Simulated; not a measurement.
# CH$_{6}$FNSi: single-point calculation

CH$_{6}$FNSi, multiplicity 3, set up with UKS PBE1PBE/def2-TZVP.

The geometry comes from this level: PBE0-D4/def2-TZVP.

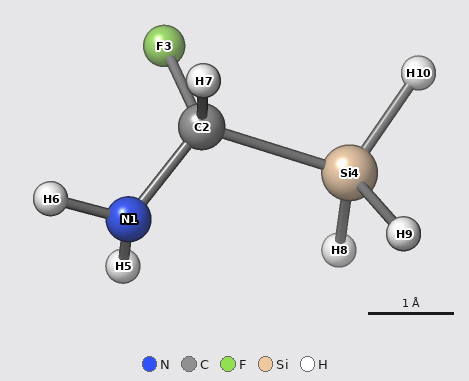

**Figure 1.** The structure as given in the input (ball-and-stick view, seen at a tilt; atoms are numbered from 1 in the order of the input). Bond lengths as drawn: C–F 1.42 Å, C–H 1.09 Å, C–N 1.40 Å, C–Si 1.91 Å, H–N 1.01 Å and H–Si 1.48 to 1.49 Å.

**Input file**
```yaml
crystal:
  periodic: [false, false, false]
  atoms:
    - {symbol: N, position_ang: [-0.709346, 1.106177, -0.683676]}
    - {symbol: C, position_ang: [0.455500, 0.478494, -0.215259]}
    - {symbol: F, position_ang: [1.309789, 0.039188, -1.266284]}
    - {symbol: Si, position_ang: [0.043507, -1.040192, 0.858660]}
    - {symbol: H, position_ang: [-1.314635, 0.492150, -1.210329]}
    - {symbol: H, position_ang: [-0.533610, 1.953528, -1.206653]}
    - {symbol: H, position_ang: [1.050903, 1.206171, 0.345371]}
    - {symbol: H, position_ang: [-0.942284, -1.872066, 0.117618]}
    - {symbol: H, position_ang: [-0.551143, -0.588755, 2.142393]}
    - {symbol: H, position_ang: [1.274218, -1.825893, 1.121060]}
basis:
  gaussian: {orbitals: def2-TZVP, final_grid: {core_spheres: 5, valence_spheres: 4, degree: 11}}
magnetization: {spin_polarized: true, initial_magnetization: 2}
hamiltonian: {xc: {name: PBE1PBE}}
correlation: {electrons: outside_noble_gas}
```

Run as:
```bash
dft run in.yaml --threads 2 --pin off --events-out ev --progress --plain --max-ram 4352MiB
```

**The program's output**
```
Error: YAML parse error: error: line 17 column 19: hamiltonian.xc: no functional is named "PBE1PBE"; the names, which are not case-sensitive, are SVWN5, SPW92, PBE, PBE0, PBEsol, revPBE, revPBE0, RPBE, rPW86-PBE, HSE06, wPBEh, LC-wPBE, HISS, HF, BLYP, B3LYP, B3LYP5, BHLYP, CAM-B3LYP, r2SCAN, r2SCANh, r2SCAN0, r2SCAN50, B97, wB97, wB97X, wB97X-V, B97M-V, wB97M-V, B2PLYP, B2GP-PLYP, PBE0-DH, PBE-QIDH
  --> <input>:17:19
   |
15 |   gaussian: {orbitals: def2-TZVP, final_grid: {core_spheres: 5, valence_spheres: 4,…
16 | magnetization: {spin_polarized: true, initial_magnetization: 2}
17 | hamiltonian: {xc: {name: PBE1PBE}}
   |                   ^ hamiltonian.xc: no functional is named "PBE1PBE"; the names, which are not case-sensitive, are SVWN5, SPW92, PBE, PBE0, PBEsol, revPBE, revPBE0, RPBE, rPW86-PBE, HSE06, wPBEh, LC-wPBE, HISS, HF, BLYP, B3LYP, B3LYP5, BHLYP, CAM-B3LYP, r2SCAN, r2SCANh, r2SCAN0, r2SCAN50, B97, wB97, wB97X, wB97X-V, B97M-V, wB97M-V, B2PLYP, B2GP-PLYP, PBE0-DH, PBE-QIDH
18 | correlation: {electrons: outside_noble_gas}
   |
```

**What the run reported**

| quantity | value |
| --- | --- |
| outcome | refused by the program |
| hardware | 2 threads of Arm Neoverse V1, 23 GiB of memory available, shared host |

**What went wrong**

This input holds a deliberate fault: method. The program refused the input: “YAML parse error: error: line 17 column 19: hamiltonian.xc: no functional is named "PBE1PBE" …”

Cost: the run behind this (10 atoms in its input) lasted 0.05 s of wall time on 2 threads of Arm Neoverse V1. The machine was shared, and the program was a development build.
